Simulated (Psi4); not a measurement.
**wB97X/def2-SVPD run of C3H3N (SMILES [H]/N=C/C#C)**

What is the energy change on altering one bond length of C3H3N at wB97X/def2-SVPD? 

The results are computed with Psi4 1.11.

2 further runs of the same task are left out: 2 set aside as unsound or not needed.

## 1. The molecule

C3H3N has 7 atoms, charge 0, and is taken as a singlet. SMILES: `[H]/N=C/C#C`. The shape is that of a PBE0-D4/def2-TZVP optimisation.

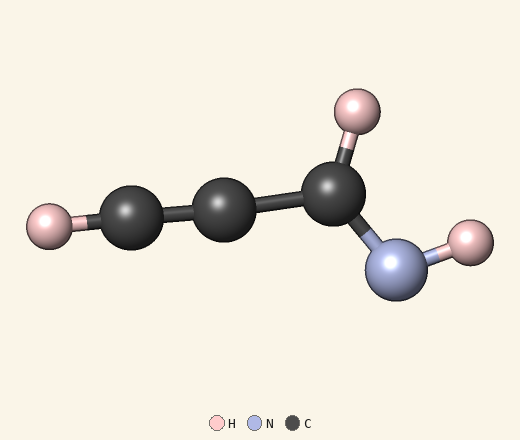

The structure, seen from a chosen angle (hydrogen pink, nitrogen light blue, carbon dark grey).

## 2. Energy and gradient at wB97X/def2-SVPD

File c3h3n.py:

```python
import psi4

psi4.set_memory('2200 MB')
psi4.set_num_threads(1)
psi4.set_output_file('c3h3n.out', False)

geom = psi4.geometry("""
0 1
H      1.59060138    -3.80776035     2.27403973
N      0.19445282    -2.89029831     1.31490923
C      0.93845689    -0.70112619     0.68088722
C     -0.64946107     0.99785098    -0.69031695
C     -1.88275304     2.51745535    -1.84095229
H      2.81803519     0.04856596     1.12342328
H     -3.00935106     3.83535035    -2.86200911
units au
symmetry c1
no_reorient
no_com
""")

psi4.set_options({
    'basis': 'def2-SVPD',
    'puream': True,
    'e_convergence': 1e-09,
    'd_convergence': 1e-08,
    'scf_type': 'pk',
    'dft_radial_points': 99,
    'dft_spherical_points': 590,
})

result = psi4.gradient("wb97x", molecule=geom)
print('gradient / Eh bohr^-1')
print(result.np.round(6))
```

The run is started by

```
$ python c3h3n.py
```

c3h3n.out (excerpt; [...] marks lines left out):

```text
[...]
  Running in c1 symmetry.
[...]
  Nuclear repulsion =   90.453680149205283
[...]
  Multiplicity = 1
[...]
  Nalpha       = 14
  Nbeta        = 14
[...]
    Number of basis functions: 104
[...]
   @RKS iter   1:  -170.47560735241404   -7.84533e-01   4.79814e-03 DIIS/ADIIS
[...]
   @RKS iter  12:  -170.60372305564516   -5.17559e-11   9.77316e-09 DIIS
[...]
    Orbital Energies [Eh]
    ---------------------
    Doubly Occupied:
       1A    -14.417615     2A    -10.351668     3A    -10.294109
       4A    -10.290250     5A     -1.050646     6A     -0.897098
       7A     -0.784803     8A     -0.653894     9A     -0.643162
      10A     -0.582805    11A     -0.492467    12A     -0.406548
      13A     -0.393339    14A     -0.386832
[...]
  @RKS Final Energy:  -170.60372305564516
   => Energetics <=
    Nuclear Repulsion Energy =             90.4536801492052831
    One-Electron Energy =                -407.6715138833918104
    Two-Electron Energy =                 163.3930009268867991
    DFT Exchange-Correlation Energy =     -16.7788902483454443
    Empirical Dispersion Energy =           0.0000000000000000
    VV10 Nonlocal Energy =                  0.0000000000000000
    Total Energy =                       -170.6037230556451618
[...]
 Multipole Moments:
 ------------------------------------------------------------------------------------
     Multipole            Electronic (a.u.)      Nuclear  (a.u.)        Total (a.u.)
 ------------------------------------------------------------------------------------
 L = 1.  Multiply by 2.5417464519 to convert [e a0] to [Debye]
 Dipole X            :          7.4174501           -6.8020881            0.6153620
 Dipole Y            :          3.7766024           -3.2708514            0.5057510
 Dipole Z            :          1.3960210           -1.3624736            0.0335474
 Magnitude           :                                                    0.7972327
[...]
  -Total Gradient:
     Atom            X                  Y                   Z
    ------   -----------------  -----------------  -----------------
       1       -0.000224154436     0.001855465955    -0.000884774736
       2       -0.000459902445     0.001972751035    -0.001030212371
       3       -0.002465139522     0.005258138713    -0.003249804851
       4       -0.000380321905     0.001035857012    -0.000595926450
       5        0.003803843416    -0.004373014735     0.003413899844
       6       -0.004698225612    -0.000560065087    -0.001668171892
       7        0.004425026725    -0.005192620269     0.004016929725
[...]
```

The script printed:

```text
gradient / Eh bohr^-1
[[-0.000224  0.001855 -0.000885]
 [-0.00046   0.001973 -0.00103 ]
 [-0.002465  0.005258 -0.00325 ]
 [-0.00038   0.001036 -0.000596]
 [ 0.003804 -0.004373  0.003414]
 [-0.004698 -0.00056  -0.001668]
 [ 0.004425 -0.005193  0.004017]]
```

It took 22 s on 1 thread of Intel Xeon 6975P-C (Granite Rapids), shared host; peak memory 1.1 GiB.

## 3. The distorted shape at the same level

File calc.py:

```python
import psi4

psi4.set_memory(2200000000)
psi4.set_num_threads(1)
psi4.core.set_output_file('output.dat', False)

geom = psi4.geometry("""
0 1
H
N 1 1.019391
C 2 1.268702 1 109.9768
C 3 1.428603 2 121.76474 1 179.99907
C 4 1.20138 2 156.22317 1 179.99244
H 3 1.096137 2 123.74976 1 -0.00017
H 5 1.2245 6 161.10193 3 -179.99554
units angstrom
symmetry c1
""")

options = {'reference': 'rks', 'puream': True, 'e_convergence': 1e-09, 'd_convergence': 1e-08, 'scf_type': 'pk', 'dft_radial_points': 99, 'dft_spherical_points': 590}
psi4.set_options(options)

E, wfn = psi4.gradient('wb97x/def2-SVPD', return_wfn=True)
psi4.oeprop(wfn, 'MULLIKEN_CHARGES', 'WIBERG_LOWDIN_INDICES', 'LOWDIN_CHARGES')
print('gradient / Eh bohr^-1')
print(E.np.round(6))
print(f'energy = {wfn.energy():.10f} Eh')
```

The run is started by

```
$ python calc.py
```

output.dat (excerpt; [...] marks lines left out):

```text
[...]
  Running in c1 symmetry.
[...]
  Nuclear repulsion =   89.902353542791573
[...]
  Multiplicity = 1
[...]
  Nalpha       = 14
  Nbeta        = 14
[...]
    Number of basis functions: 104
[...]
   @RKS iter   1:  -170.45573686038412   -8.16489e-01   4.89665e-03 DIIS/ADIIS
[...]
   @RKS iter  13:  -170.59113967591080   -1.67688e-12   2.38118e-09 DIIS
[...]
  @RKS Final Energy:  -170.59113967591080
   => Energetics <=
    Nuclear Repulsion Energy =             89.9023535427915732
    One-Electron Energy =                -406.6534137049733886
    Two-Electron Energy =                 162.8983386116834140
    DFT Exchange-Correlation Energy =     -16.7384181254123767
    Empirical Dispersion Energy =           0.0000000000000000
    VV10 Nonlocal Energy =                  0.0000000000000000
    Total Energy =                       -170.5911396759107959
[...]
 Multipole Moments:
 ------------------------------------------------------------------------------------
     Multipole            Electronic (a.u.)      Nuclear  (a.u.)        Total (a.u.)
 ------------------------------------------------------------------------------------
 L = 1.  Multiply by 2.5417464519 to convert [e a0] to [Debye]
 Dipole X            :         -0.0000424            0.0000705            0.0000281
 Dipole Y            :          0.0576241           -0.8419793           -0.7843551
 Dipole Z            :          0.5864860           -0.7385526           -0.1520666
 Magnitude           :                                                    0.7989601
[...]
  -Total Gradient:
     Atom            X                  Y                   Z
    ------   -----------------  -----------------  -----------------
       1        0.000000331306    -0.001424100450     0.001482936185
       2       -0.000000042520    -0.001432699677     0.001861559255
       3        0.000000503499    -0.003085482499     0.005879484521
       4       -0.000001103698    -0.001132452533     0.002543205623
       5       -0.000004796869     0.022962597823    -0.091700401776
       6        0.000000176566     0.003066368785     0.003970701832
       7        0.000004942431    -0.018949538998     0.075956436413
[...]
```

Standard output:

```text
gradient / Eh bohr^-1
[[ 0.0000e+00 -1.4240e-03  1.4830e-03]
 [-0.0000e+00 -1.4330e-03  1.8620e-03]
 [ 1.0000e-06 -3.0850e-03  5.8790e-03]
 [-1.0000e-06 -1.1320e-03  2.5430e-03]
 [-5.0000e-06  2.2963e-02 -9.1700e-02]
 [ 0.0000e+00  3.0660e-03  3.9710e-03]
 [ 5.0000e-06 -1.8950e-02  7.5956e-02]]
energy = -170.5911396759 Eh
```

Wall time 23 s (1 thread of Intel Xeon 6975P-C (Granite Rapids), shared host); peak memory 1.1 GiB.

## 4. Results

Level: wB97X/def2-SVPD.

| quantity | value |
| --- | --- |
| first shape: total energy | -170.60372 Eh |
| first shape: dipole moment | 2.03 D |
| first shape: HOMO energy | -10.53 eV |
| first shape: LUMO energy | 0.64 eV |
| first shape: HOMO–LUMO gap | 11.17 eV |
| first shape: largest force on an atom | 0.407 eV/Å |
| distorted shape: total energy | -170.59114 Eh |
| distorted shape: dipole moment | 2.03 D |
| distorted shape: HOMO energy | -10.50 eV |
| distorted shape: LUMO energy | 0.68 eV |
| distorted shape: HOMO–LUMO gap | 11.17 eV |
| distorted shape: largest force on an atom | 4.861 eV/Å |
| energy change with the C5–H7 bond stretched from 1.065 to 1.224 Å | 0.342 eV |

**Reading.** With the C5–H7 bond stretched from 1.065 to 1.224 Å the energy rises by 0.34 eV (33.0 kJ/mol). The first shape isn't relaxed at this level, so the change isn't measured from a minimum. The largest force (first shape) is 0.41 eV/Å: the shape isn't a stationary point for this species at this level. Mulliken charges (distorted shape) run from -1.27 on C5 to +1.13 on C4; in a basis this large or diffuse they mean little.
